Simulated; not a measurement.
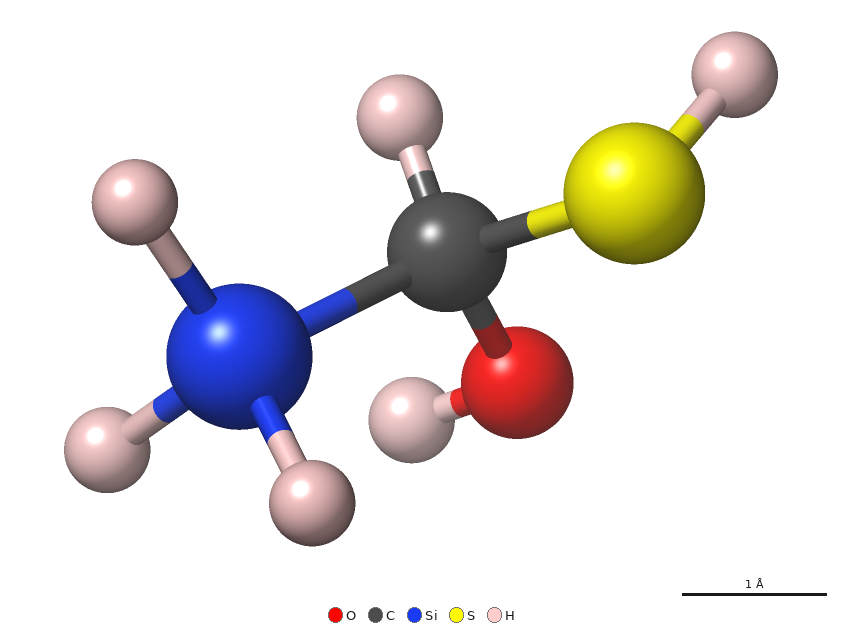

Starting geometry of the run.

Input file:

```yaml
crystal:
  periodic: [false, false, false]
  atoms:
    - {symbol: O, position_ang: [-1.367947, 0.648065, -0.693241]}
    - {symbol: C, position_ang: [-0.010981, 0.480019, -0.312437]}
    - {symbol: Si, position_ang: [0.216513, -0.920430, 0.959236]}
    - {symbol: S, position_ang: [0.977921, 0.058242, -1.747530]}
    - {symbol: H, position_ang: [-1.887942, 0.800205, 0.103152]}
    - {symbol: H, position_ang: [0.394671, 1.410040, 0.105164]}
    - {symbol: H, position_ang: [1.544695, -0.821305, 1.614932]}
    - {symbol: H, position_ang: [0.058014, -2.238751, 0.297197]}
    - {symbol: H, position_ang: [-0.853785, -0.749045, 1.981517]}
    - {symbol: H, position_ang: [1.012042, 1.281761, -2.305090]}
basis:
  gaussian: {orbitals: "6-31G*"}
hamiltonian: {xc: {name: r2SCAN}, dispersion: d3bjatm}
md: {timestep: 1 fs, n_steps: 50, ensemble: nvt_langevin, temperature: 1500, initial_velocities: maxwell_boltzmann, friction: 0.01, seed: 142}
```

Command:

```sh
dft run in.yaml --threads 2 --pin off --events-out ev --progress --plain --max-ram 4352MiB
```

Output (its end):

```
mean field -21888.46985076 eV, -804.3864304776 hartree, gradient 2.4e-5 eV, S^2 0.000000; 1 other end points of the search recorded, 0 dependent functions left out
the calculation of the forces begins
reference -21888.46986071 eV, -804.3864308433 hartree; 25, 25 occupied and 55, 55 virtual orbitals, 990 factors
md step    50: t =    50.00 fs  T =   768.4 K  F+E_penalty+E_count = -21888.53001416 eV  E_kin = 0.993237 eV  (30 SCF iters, 3 dispersion substeps)
Total energy: -21888.53002411 eV, -804.3886418077 hartree
Atom 0 at    -1.271284     0.691431    -0.497253 Å, force     0.500182    -0.244716     0.748434 eV/Å
Atom 1 at     0.052551     0.425031    -0.051269 Å, force     0.462759    -1.300581    -1.580956 eV/Å
Atom 2 at     0.214943    -1.288978     0.980553 Å, force    -0.321938    -1.208918    -1.376575 eV/Å
Atom 3 at     1.118654     0.396138    -1.830414 Å, force    -1.410204    -0.366350     1.076811 eV/Å
Atom 4 at    -1.755079     1.408346    -0.027184 Å, force     0.973347    -0.289536    -0.055768 eV/Å
Atom 5 at     0.592572     1.159446     0.517525 Å, force    -0.194957     1.162652     0.272241 eV/Å
Atom 6 at     1.539454    -2.285693     0.700892 Å, force    -1.626294     1.691089     0.579224 eV/Å
Atom 7 at    -1.005667    -2.136008     0.531718 Å, force     0.844262     0.501194     0.252908 eV/Å
Atom 8 at    -0.099437    -0.948743     2.431721 Å, force     0.491414    -0.102185    -0.414810 eV/Å
Atom 9 at     2.302431     0.890837    -1.457354 Å, force     0.281429     0.157352     0.498491 eV/Å
Dipole moment:     0.045152     0.416680     0.638249 e Å
```

Self-consistency was reached.

The calculation behind this (10 atoms in its input) took 2.4 min of wall time on 2 threads of Arm Neoverse V1. The host was shared, so the time is rough. The program was a development build.
